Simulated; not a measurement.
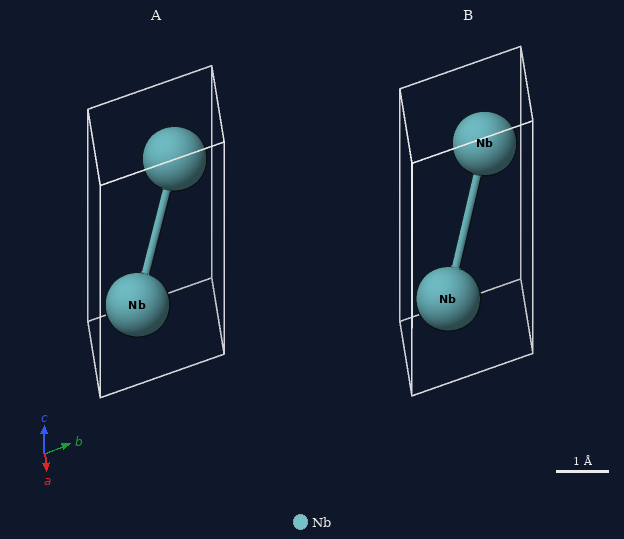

Two geometries of solid Nb (built on the hcp type) (coarse preliminary run), drawn at one scale. One is the start of a relaxation, the other its converged end. Style: ball-and-stick. Shown: the cell of the calculation, from a free direction.

Level of theory: DFT PBE, scalar-relativistic, plane waves, PAW. (plane-wave cutoff 600 eV; k-point mesh 8 × 8 × 4; occupations gaussian; smearing width 0.05 eV; no spin polarisation; cell and atoms relaxed; force threshold 0.03 eV/Å; at most 60 steps)

> Which of the two is the end point?

Structure B is the relaxed one. The energy falls by 0.105 eV per cell of the calculation in 5 accepted moves (6 points after the start). All forces vanish by symmetry, so only the cell relaxes. The pressure goes from 7.00 to −0.02 GPa. The SCF was repeated once at an unchanged geometry on a basis and grid sized afresh for the cell, which shifted the energy by less than 0.05 meV per cell of the calculation at most. No atom moves by more than 0.005 Å relative to the cell. Cell: a = b 2.940 → 2.869 Å (−2.4 %), c 4.802 → 5.263 Å (+9.6 %). Volume +4.4 %. Some distances before and after: Nb–Nb 2.940 → 3.109 Å, Nb–Nb 2.940 → 2.869 Å. The space group stays P6_3/mmc (No. 194).

Time and hardware: the PBE cell relaxation behind this (2 atoms in its input) needed 11 s of wall time on 2 threads (processor not recorded). The program was a development build.
